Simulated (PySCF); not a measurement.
# B2Cl3GeH3: core binding energies at several levels of theory, part 2 of 4

PySCF 2.14.0. Atoms count from 0. Earlier steps stand in the parts before.

## Step 5: X-ray photoelectron lines: PBE0, X2C

What the job is given:

```
{"job": {"kind": "xps", "xc": "PBE0"}, "charge": 0, "multiplicity": 1}
B     -1.042705     0.178260     0.290269
Ge     0.653603     0.702757    -0.736629
Cl     0.356743     0.532497    -2.890310
B      2.287389    -0.470417    -0.238140
Cl     2.835415    -0.441799     1.421839
Cl     3.102418    -1.474730    -1.396833
H     -2.041630    -0.173458    -0.283572
H     -1.020342     0.215292     1.496712
H      1.013605     2.181172    -0.468879
```

With the program's defaults for keys left out, this is: delta-SCF UKS PBE0, pcX-2 on the ionised atom, pcseg-1 elsewhere, spin-free X2C.

Log:

```text
ground state, core basis on atom 0 (B), 155 functions
  cycle   1  E = -3529.07665646  |g| = 3.69e-01
  cycle   2  E = -3529.03201482  |g| = 5.43e-01
  cycle   3  E = -3529.12178106  |g| = 4.14e-02
  cycle   4  E = -3529.12217725  |g| = 2.17e-02
  cycle   5  E = -3529.12232334  |g| = 4.08e-03
  cycle   6  E = -3529.12232747  |g| = 6.57e-04
  cycle   7  E = -3529.12233014  |g| = 2.55e-04
  E(ground) = -3529.12574558 Eh
hole in B 1s of atom 0
  cycle   1  E = -3521.46785122  |g| = 1.15e+00
  cycle   2  E = -3519.64063483  |g| = 1.89e+00
  cycle   3  E = -3521.72313383  |g| = 4.66e-01
  cycle   4  E = -3521.83893715  |g| = 2.98e-01
  cycle   5  E = -3521.90511216  |g| = 5.21e-02
  cycle   6  E = -3521.90751743  |g| = 3.66e-02
  cycle   7  E = -3521.90875901  |g| = 2.30e-02
  cycle   8  E = -3521.90941766  |g| = 2.09e-02
  cycle   9  E = -3521.90977652  |g| = 1.24e-02
  cycle  10  E = -3521.90995883  |g| = 4.45e-03
  cycle  11  E = -3521.90997311  |g| = 1.67e-03
  cycle  12  E = -3521.90997808  |g| = 6.58e-04
  cycle  13  E = -3521.90997847  |g| = 3.43e-04
  E(ion) = -3521.91337918 Eh   <S^2> = 1.2319   hole on atom = 1.000   binding energy = 196.258 eV
ground state, core basis on atom 2 (Cl), 166 functions
  cycle   1  E = -3529.31488871  |g| = 3.24e-01
  cycle   2  E = -3529.31501378  |g| = 3.11e-02
  cycle   3  E = -3529.31503184  |g| = 1.89e-02
  cycle   4  E = -3529.31509573  |g| = 3.89e-03
  cycle   5  E = -3529.31509884  |g| = 1.01e-03
  cycle   6  E = -3529.31509908  |g| = 9.80e-05
  E(ground) = -3529.31829476 Eh
hole in Cl 1s of atom 2
  cycle   1  E = -3424.24526324  |g| = 5.51e+00
  cycle   2  E = -3424.95042069  |g| = 1.97e+00
  cycle   3  E = -3425.40257861  |g| = 5.04e-01
  cycle   4  E = -3425.49261451  |g| = 1.50e-01
  cycle   5  E = -3425.50477822  |g| = 4.52e-02
  cycle   6  E = -3425.50609649  |g| = 6.24e-03
  cycle   7  E = -3425.50611892  |g| = 1.90e-03
  cycle   8  E = -3425.50611873  |g| = 4.81e-04
  E(ion) = -3425.50925361 Eh   <S^2> = 0.7512   hole on atom = 1.000   binding energy = 2824.788 eV
hole in Cl 2p of atom 2
  cycle   1  E = -3521.29648591  |g| = 1.66e+00
  cycle   2  E = -3521.46316553  |g| = 1.09e+00
  cycle   3  E = -3521.76076470  |g| = 1.21e-01
  cycle   4  E = -3521.76692997  |g| = 7.52e-02
  cycle   5  E = -3521.77071425  |g| = 1.59e-02
  cycle   6  E = -3521.77086334  |g| = 2.62e-03
  cycle   7  E = -3521.77086632  |g| = 1.04e-03
  cycle   8  E = -3521.77086791  |g| = 4.22e-04
  E(ion) = -3521.77396775 Eh   <S^2> = 0.7526   hole on atom = 1.001   binding energy = 205.292 eV
  2p3/2 = 204.638 eV   2p1/2 = 206.285 eV
ground state, core basis on atom 3 (B), 155 functions
  cycle   1  E = -3529.12748381  |g| = 5.21e-02
  cycle   2  E = -3529.12723856  |g| = 4.08e-02
  cycle   3  E = -3529.12763263  |g| = 1.92e-02
  cycle   4  E = -3529.12774124  |g| = 2.22e-03
  cycle   5  E = -3529.12774533  |g| = 2.09e-04
  E(ground) = -3529.13145296 Eh
hole in B 1s of atom 3
  cycle   1  E = -3521.40136199  |g| = 1.18e+00
  cycle   2  E = -3518.84799796  |g| = 2.30e+00
  cycle   3  E = -3521.71867511  |g| = 4.20e-01
  cycle   4  E = -3521.82752384  |g| = 1.80e-01
  cycle   5  E = -3521.84600864  |g| = 7.49e-02
  cycle   6  E = -3521.84946939  |g| = 1.78e-02
  cycle   7  E = -3521.84968810  |g| = 8.98e-03
  cycle   8  E = -3521.84976282  |g| = 2.58e-03
  cycle   9  E = -3521.84977889  |g| = 1.28e-03
  cycle  10  E = -3521.84978158  |g| = 8.22e-04
  cycle  11  E = -3521.84978290  |g| = 3.63e-04
  E(ion) = -3521.85348498 Eh   <S^2> = 0.7998   hole on atom = 1.000   binding energy = 198.044 eV
ground state, core basis on atom 4 (Cl), 166 functions
  cycle   1  E = -3529.31589647  |g| = 3.24e-01
  cycle   2  E = -3529.31601791  |g| = 3.21e-02
  cycle   3  E = -3529.31601410  |g| = 2.13e-02
  cycle   4  E = -3529.31608540  |g| = 6.22e-03
  cycle   5  E = -3529.31609452  |g| = 1.03e-03
  cycle   6  E = -3529.31609617  |g| = 2.03e-04
  E(ground) = -3529.31942300 Eh
hole in Cl 1s of atom 4
  cycle   1  E = -3424.19432562  |g| = 5.51e+00
  cycle   2  E = -3424.57918178  |g| = 2.11e+00
  cycle   3  E = -3425.12325515  |g| = 7.69e-01
  cycle   4  E = -3425.38412175  |g| = 3.22e-01
  cycle   5  E = -3425.43966778  |g| = 1.36e-01
  cycle   6  E = -3425.44967642  |g| = 1.60e-02
  cycle   7  E = -3425.44981192  |g| = 6.87e-03
  cycle   8  E = -3425.44983951  |g| = 1.18e-03
  cycle   9  E = -3425.44984094  |g| = 4.05e-04
  E(ion) = -3425.45305297 Eh   <S^2> = 0.7512   hole on atom = 1.000   binding energy = 2826.348 eV
hole in Cl 2p of atom 4
  cycle   1  E = -3521.24537702  |g| = 1.66e+00
  cycle   2  E = -3521.21024490  |g| = 1.23e+00
  cycle   3  E = -3521.64555223  |g| = 3.13e-01
  cycle   4  E = -3521.69819449  |g| = 1.62e-01
  cycle   5  E = -3521.71329677  |g| = 4.14e-02
  cycle   6  E = -3521.71416308  |g| = 6.89e-03
  cycle   7  E = -3521.71419126  |g| = 1.34e-03
  cycle   8  E = -3521.71419151  |g| = 6.35e-04
  cycle   9  E = -3521.71419197  |g| = 1.72e-04
  E(ion) = -3521.71746190 Eh   <S^2> = 0.7524   hole on atom = 1.001   binding energy = 206.860 eV
  2p3/2 = 206.224 eV   2p1/2 = 207.870 eV
```

It took 64 s on 1 thread of Arm Neoverse V2, shared host; peak memory 0.65 GiB.

Binding energies by hole, beside the orbital energy of the ground state; the difference holds orbital relaxation and, for a density functional, its self-interaction error:

| hole | stands for | environment | ΔSCF (eV; 2p as the shell's mean) | −ε (eV) | ⟨S²⟩ |
| --- | --- | --- | --- | --- | --- |
| B1s on B0 | B0 | boron bonded to Ge, 2 H | 196.26 (doubtful) | 186.2 | 1.232 |
| Cl1s on Cl2 | Cl2 | chlorine bonded to Ge | 2824.79 | 2776.6 | 0.751 |
| Cl2p on Cl2 | Cl2 | chlorine bonded to Ge | 205.19 | 197.0 | 0.753 |
| B1s on B3 | B3 | boron bonded to 2 Cl, Ge | 198.04 | 188.2 | 0.800 |
| Cl1s on Cl4 | Cl4, Cl5 | chlorine bonded to B | 2826.35 | 2778.0 | 0.751 |
| Cl2p on Cl4 | Cl4, Cl5 | chlorine bonded to B | 206.77 | 198.4 | 0.752 |

Each hole run stands for the others of its class of like atoms.

Doubtful: the ion did not converge, its hole moved, or its ⟨S²⟩ is well above 0.75.

With the spin-orbit splitting: Cl2 2p3/2 204.64, 2p1/2 206.28 eV; Cl4 2p3/2 206.22, 2p1/2 207.87 eV. The table gives each 2p level as the mean over the whole 2p shell (two parts 2p3/2, one part 2p1/2), which differs a little from the single hole in the log.

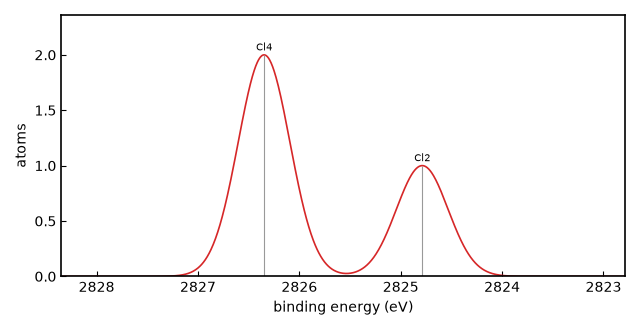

The Cl1s photoelectron lines, weighted by the number of atoms. Lines are broadened to a width of 0.60 eV (Gaussian).

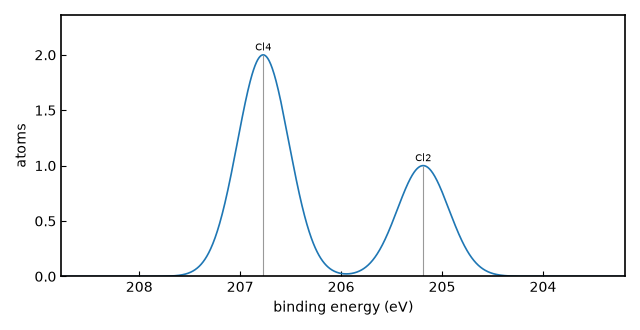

The Cl2p photoelectron lines, weighted by the number of atoms. Lines are broadened to a width of 0.60 eV (Gaussian).

## Step 6: Core holes by ΔSCF: PBE, X2C

The job, as its differences from that of step 5:

```diff
@@ -1,2 +1,2 @@
-{"job": {"kind": "xps", "xc": "PBE0"}, "charge": 0, "multiplicity": 1}
+{"job": {"kind": "xps", "xc": "PBE"}, "charge": 0, "multiplicity": 1}
 B     -1.042705     0.178260     0.290269
```

With the program's defaults for keys left out, this is: delta-SCF UKS PBE, pcX-2 on the ionised atom, pcseg-1 elsewhere, spin-free X2C.

Log:

```text
ground state, core basis on atom 0 (B), 155 functions
  cycle   1  E = -3528.92259343  |g| = 3.59e-01
  cycle   2  E = -3528.83539405  |g| = 6.40e-01
  cycle   3  E = -3528.96019186  |g| = 1.02e-01
  cycle   4  E = -3528.96331828  |g| = 3.49e-02
  cycle   5  E = -3528.96365982  |g| = 1.22e-02
  cycle   6  E = -3528.96371049  |g| = 2.25e-03
  cycle   7  E = -3528.96371386  |g| = 1.01e-03
  cycle   8  E = -3528.96371604  |g| = 1.38e-04
  E(ground) = -3528.96828624 Eh
hole in B 1s of atom 0
  cycle   1  E = -3521.32208435  |g| = 1.16e+00
  cycle   2  E = -3518.66304992  |g| = 2.25e+00
  cycle   3  E = -3521.55288761  |g| = 5.02e-01
  cycle   4  E = -3520.49708983  |g| = 1.07e+00
  cycle   5  E = -3521.55328313  |g| = 5.02e-01
  cycle   6  E = -3521.72663672  |g| = 2.11e-01
  cycle   7  E = -3521.74805545  |g| = 2.07e-01
  cycle   8  E = -3521.77138381  |g| = 1.08e-01
  cycle   9  E = -3521.76672718  |g| = 1.26e-01
  cycle  10  E = -3521.77127692  |g| = 1.04e-01
  cycle  11  E = -3521.77628216  |g| = 7.11e-02
  cycle  12  E = -3521.78034162  |g| = 2.33e-02
  cycle  13  E = -3521.78076970  |g| = 7.73e-03
  cycle  14  E = -3521.78082188  |g| = 1.34e-03
  cycle  15  E = -3521.78082293  |g| = 8.76e-04
  cycle  16  E = -3521.78082319  |g| = 2.00e-04
  E(ion) = -3521.78537861 Eh   <S^2> = 1.2416   hole on atom = 1.000   binding energy = 195.457 eV
ground state, core basis on atom 2 (Cl), 166 functions
  cycle   1  E = -3529.15780582  |g| = 4.13e-01
  cycle   2  E = -3529.15791059  |g| = 4.82e-02
  cycle   3  E = -3529.15782817  |g| = 3.94e-02
  cycle   4  E = -3529.15809997  |g| = 9.74e-03
  cycle   5  E = -3529.15812542  |g| = 3.43e-03
  cycle   6  E = -3529.15812831  |g| = 4.73e-04
  E(ground) = -3529.16245501 Eh
hole in Cl 1s of atom 2
  cycle   1  E = -3424.13412287  |g| = 5.56e+00
  cycle   2  E = -3424.25831164  |g| = 2.44e+00
  cycle   3  E = -3424.79875044  |g| = 1.05e+00
  cycle   4  E = -3425.29830977  |g| = 3.92e-01
  cycle   5  E = -3425.36759427  |g| = 2.28e-01
  cycle   6  E = -3425.40346563  |g| = 3.78e-02
  cycle   7  E = -3425.40428712  |g| = 1.71e-02
  cycle   8  E = -3425.40444201  |g| = 6.17e-03
  cycle   9  E = -3425.40446454  |g| = 9.91e-04
  cycle  10  E = -3425.40446823  |g| = 4.52e-04
  E(ion) = -3425.40871325 Eh   <S^2> = 0.7510   hole on atom = 1.000   binding energy = 2823.283 eV
hole in Cl 2p of atom 2
  cycle   1  E = -3521.15262354  |g| = 1.67e+00
  cycle   2  E = -3520.91453406  |g| = 1.46e+00
  cycle   3  E = -3521.53202619  |g| = 3.57e-01
  cycle   4  E = -3521.59535901  |g| = 2.24e-01
  cycle   5  E = -3521.62654386  |g| = 7.86e-02
  cycle   6  E = -3521.63049995  |g| = 2.19e-02
  cycle   7  E = -3521.63074410  |g| = 7.92e-03
  cycle   8  E = -3521.63078059  |g| = 3.11e-03
  cycle   9  E = -3521.63078450  |g| = 6.55e-04
  cycle  10  E = -3521.63078222  |g| = 5.90e-05
  E(ion) = -3521.63498846 Eh   <S^2> = 0.7515   hole on atom = 1.001   binding energy = 204.833 eV
  2p3/2 = 204.147 eV   2p1/2 = 205.809 eV
ground state, core basis on atom 3 (B), 155 functions
  cycle   1  E = -3528.96735258  |g| = 6.28e-02
  cycle   2  E = -3528.96631704  |g| = 6.61e-02
  cycle   3  E = -3528.96724684  |g| = 3.69e-02
  cycle   4  E = -3528.96766462  |g| = 4.92e-03
  cycle   5  E = -3528.96767157  |g| = 6.65e-04
  cycle   6  E = -3528.96767120  |g| = 1.16e-04
  E(ground) = -3528.97264259 Eh
hole in B 1s of atom 3
  cycle   1  E = -3521.25980541  |g| = 1.19e+00
  cycle   2  E = -3515.91744396  |g| = 3.00e+00
  cycle   3  E = -3521.43523172  |g| = 5.89e-01
  cycle   4  E = -3520.35778892  |g| = 1.05e+00
  cycle   5  E = -3521.63596946  |g| = 3.21e-01
  cycle   6  E = -3521.68838870  |g| = 1.82e-01
  cycle   7  E = -3521.70950055  |g| = 1.06e-01
  cycle   8  E = -3521.71588017  |g| = 2.83e-02
  cycle   9  E = -3521.71617446  |g| = 2.24e-02
  cycle  10  E = -3521.71672121  |g| = 7.94e-03
  cycle  11  E = -3521.71678049  |g| = 2.73e-03
  cycle  12  E = -3521.71678663  |g| = 1.34e-03
  cycle  13  E = -3521.71678919  |g| = 4.56e-04
  E(ion) = -3521.72175795 Eh   <S^2> = 0.8447   hole on atom = 1.000   binding energy = 197.307 eV
ground state, core basis on atom 4 (Cl), 166 functions
  cycle   1  E = -3529.15868727  |g| = 4.14e-01
  cycle   2  E = -3529.15879094  |g| = 4.97e-02
  cycle   3  E = -3529.15860531  |g| = 4.41e-02
  cycle   4  E = -3529.15892621  |g| = 1.51e-02
  cycle   5  E = -3529.15900052  |g| = 2.57e-03
  cycle   6  E = -3529.15900012  |g| = 7.61e-04
  cycle   7  E = -3529.15899954  |g| = 1.61e-04
  E(ground) = -3529.16350303 Eh
hole in Cl 1s of atom 4
  cycle   1  E = -3424.08191918  |g| = 5.56e+00
  cycle   2  E = -3419.01772506  |g| = 3.38e+00
  cycle   3  E = -3385.48927982  |g| = 6.79e+00
  cycle   4  E = -3419.19835530  |g| = 2.57e+00
  cycle   5  E = -3425.07412486  |g| = 6.11e-01
  cycle   6  E = -3420.86051524  |g| = 1.77e+00
  cycle   7  E = -3425.26744054  |g| = 3.23e-01
  cycle   8  E = -3425.32267547  |g| = 1.88e-01
  cycle   9  E = -3425.34183143  |g| = 1.01e-01
  cycle  10  E = -3425.34663283  |g| = 6.17e-02
  cycle  11  E = -3425.34902446  |g| = 1.34e-02
  cycle  12  E = -3425.34911402  |g| = 5.28e-03
  cycle  13  E = -3425.34913845  |g| = 1.44e-03
  cycle  14  E = -3425.34914012  |g| = 5.82e-04
  cycle  15  E = -3425.34913838  |g| = 1.19e-04
  E(ion) = -3425.35349722 Eh   <S^2> = 0.7510   hole on atom = 1.000   binding energy = 2824.814 eV
hole in Cl 2p of atom 4
  cycle   1  E = -3521.10070107  |g| = 1.67e+00
  cycle   2  E = -3515.74345426  |g| = 2.69e+00
  cycle   3  E = -3520.40456936  |g| = 1.18e+00
  cycle   4  E = -3521.52776635  |g| = 2.67e-01
  cycle   5  E = -3521.51727551  |g| = 3.11e-01
  cycle   6  E = -3521.57165441  |g| = 6.90e-02
  cycle   7  E = -3521.57473906  |g| = 1.97e-02
  cycle   8  E = -3521.57498625  |g| = 7.39e-03
  cycle   9  E = -3521.57502027  |g| = 2.78e-03
  cycle  10  E = -3521.57502850  |g| = 7.38e-04
  cycle  11  E = -3521.57502655  |g| = 1.80e-04
  E(ion) = -3521.57946177 Eh   <S^2> = 0.7514   hole on atom = 1.001   binding energy = 206.372 eV
  2p3/2 = 205.713 eV   2p1/2 = 207.373 eV
```

It took 24 s on 1 thread of Arm Neoverse V2, shared host; peak memory 0.53 GiB.

The holes in one table. −ε is the ground-state orbital energy:

| hole | stands for | environment | ΔSCF (eV; 2p as the shell's mean) | −ε (eV) | ⟨S²⟩ |
| --- | --- | --- | --- | --- | --- |
| B1s on B0 | B0 | boron bonded to Ge, 2 H | 195.46 (doubtful) | 178.6 | 1.242 |
| Cl1s on Cl2 | Cl2 | chlorine bonded to Ge | 2823.28 | 2747.9 | 0.751 |
| Cl2p on Cl2 | Cl2 | chlorine bonded to Ge | 204.70 | 189.7 | 0.752 |
| B1s on B3 | B3 | boron bonded to 2 Cl, Ge | 197.31 | 180.4 | 0.845 |
| Cl1s on Cl4 | Cl4, Cl5 | chlorine bonded to B | 2824.81 | 2749.4 | 0.751 |
| Cl2p on Cl4 | Cl4, Cl5 | chlorine bonded to B | 206.27 | 191.1 | 0.751 |

Each hole run stands for the others of its class of like atoms.

Doubtful: the ion did not converge, its hole moved, or its ⟨S²⟩ is well above 0.75. Rows just under that mark are hardly safer.

With the spin-orbit splitting: Cl2 2p3/2 204.15, 2p1/2 205.81 eV; Cl4 2p3/2 205.71, 2p1/2 207.37 eV. The table gives each 2p level as the mean over the whole 2p shell (two parts 2p3/2, one part 2p1/2), which differs a little from the single hole in the log.

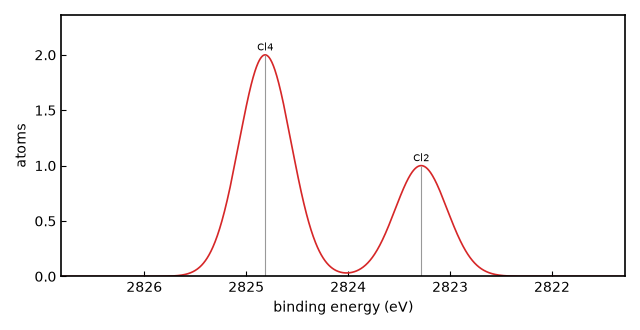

The Cl1s photoelectron lines, weighted by the number of atoms. Lines are broadened to a width of 0.60 eV (Gaussian).

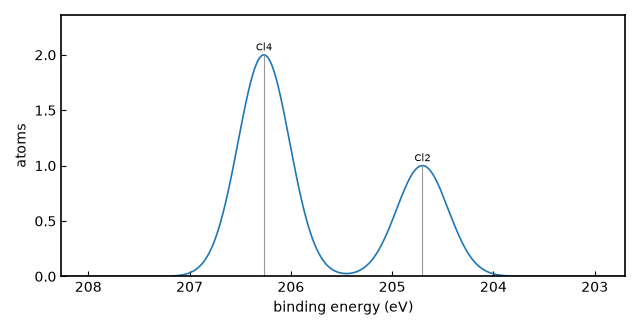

The Cl2p photoelectron lines, weighted by the number of atoms. Lines are broadened to a width of 0.60 eV (Gaussian).

(Continued in part 3 of 4.)
